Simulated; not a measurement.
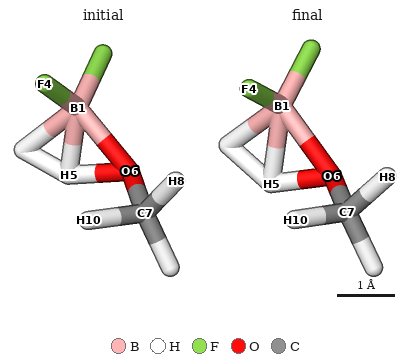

The structure of CH5BF2O before (left) and after (right) a saddle-point search, at one scale.

Style: stick. Shown from a free direction.

The calculation used an electronic-structure code, RKS CAM-B3LYP-D4/def2-SVP.

Input
```yaml
crystal:
  periodic: [false, false, false]
  atoms:
    - {symbol: B, position_ang: [-0.701556, 0.045744, -0.950944]}
    - {symbol: H, position_ang: [0.366553, -0.191802, -1.842270]}
    - {symbol: F, position_ang: [-1.458628, 0.998023, -1.591186]}
    - {symbol: F, position_ang: [-1.287234, -1.178108, -0.628548]}
    - {symbol: H, position_ang: [0.587951, 0.253963, -1.058806]}
    - {symbol: O, position_ang: [0.163736, 0.654594, 0.038736]}
    - {symbol: C, position_ang: [0.511985, 0.030258, 1.249440]}
    - {symbol: H, position_ang: [-0.306565, -0.042111, 1.926549]}
    - {symbol: H, position_ang: [1.378872, 0.466159, 1.704995]}
    - {symbol: H, position_ang: [0.683190, -1.102326, 1.060758]}
basis:
  gaussian: {orbitals: def2-SVP}
hamiltonian: {xc: {name: CAM-B3LYP}, dispersion: d4}
saddle:
  f_tol: 0.05
  max_steps: 40
  mode_guess:
    - [-0.0121, 0.1345, 0.4181]
    - [0.2425, 0.0570, 0.0697]
    - [0.0974, -0.0280, -0.0550]
    - [0.0475, 0.0239, -0.0557]
    - [-0.0944, -0.2321, -0.7380]
    - [-0.2224, 0.0647, 0.2071]
    - [-0.0490, 0.0125, 0.0472]
    - [-0.0004, -0.0427, 0.0993]
    - [-0.0116, -0.0007, 0.0044]
    - [0.0025, 0.0108, 0.0028]
```

Command:
```bash
dft run in.yaml --threads 4 --pin off --events-out ev --progress --plain --max-ram 9574MiB
```

Question: Summarise the run.

Answer: The energy falls by 43.4 kJ/mol in 16 geometry steps. The largest force component goes from 3.3 to 0.0022 eV/Å. The largest move after the best rigid fit is that of F3, 0.18 Å. Largest moves by element: F 0.18 Å, H 0.17 Å, O 0.10 Å, C 0.07 Å, B 0.05 Å. Among the contacts that change: B1–H5 1.311 → 1.476 Å, H2–H5 0.928 → 1.048 Å, B1–O6 1.449 → 1.519 Å, C7–H10 1.161 → 1.100 Å. Bond angles that change, for instance: H8–C7–H10 98.7° → 108.8°, F3–B1–H5 113.2° → 123.1°, F4–B1–H5 124.9° → 118.2°. The run took 4 min on 4 threads of Intel Xeon @ 2.50GHz, on a shared host.
